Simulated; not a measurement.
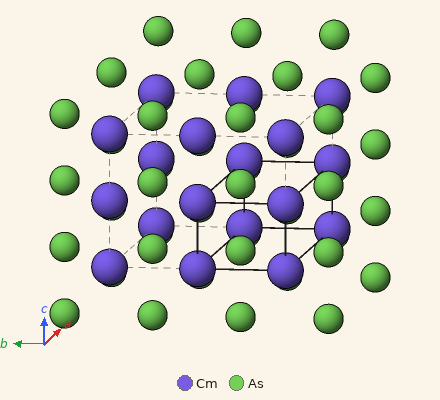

The structure; the drawing may span several cells.

Given this structure, coordinates from a relaxation with the program, DFT PBE+U, scalar-relativistic, plane waves, PAW; the starting structure was generated, so it need not be a known form of this composition, written in its standard cell:

```
Cm As
1.0
     4.11268    0.00000    0.00000
    -2.05634    3.56168    0.00000
     0.00000    0.00000    3.73475
Cm As
1 1
Direct
  0.00000 0.00000 0.00000
  0.66667 0.33333 0.50000
```

Question: What does the kinematic electron diffraction pattern along [100] look like at 200 kV (B = 0.5 Å²)?

Answer: The spots form a rectangular net whose two shortest vectors correspond to d = 3.73 Å and 3.56 Å, 90.0° apart. They are 0 0 1 and 0 1 0. The pattern has symmetry 2mm. No reflection of this zone is absent.

Strongest reflections with d > 1.15 Å, one of each family (|F|² from tabulated Gaussian fits of the electron scattering factors, times a small damping for the curvature of the Ewald sphere):

```
  hkl  d (Å)  I (strongest = 100)
0 1 1  2.578                  100
0 0 2  1.867                   72
0 1 0  3.562                   71
0 2 1  1.607                   41
0 0 1  3.735                   29
0 3 0  1.187                   25
```

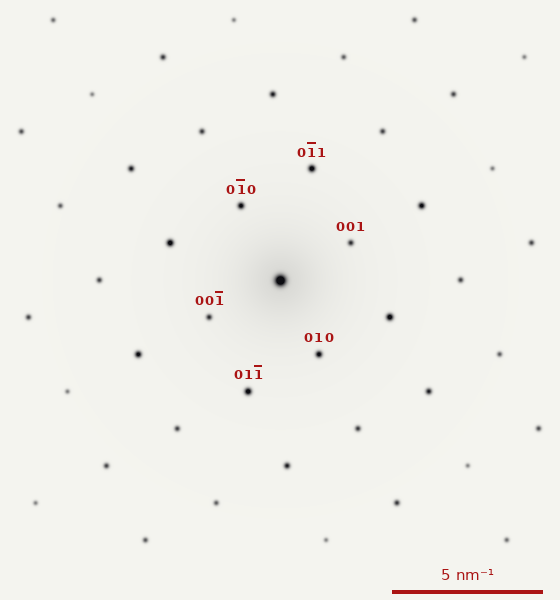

Calculated pattern, seen from the source side with [100] pointing towards the source.

Timing: the PBE+U elastic-constant run behind this (2 atoms in its input) took 4.5 min (wall time) on 2 threads (processor not recorded). The program was a development build.
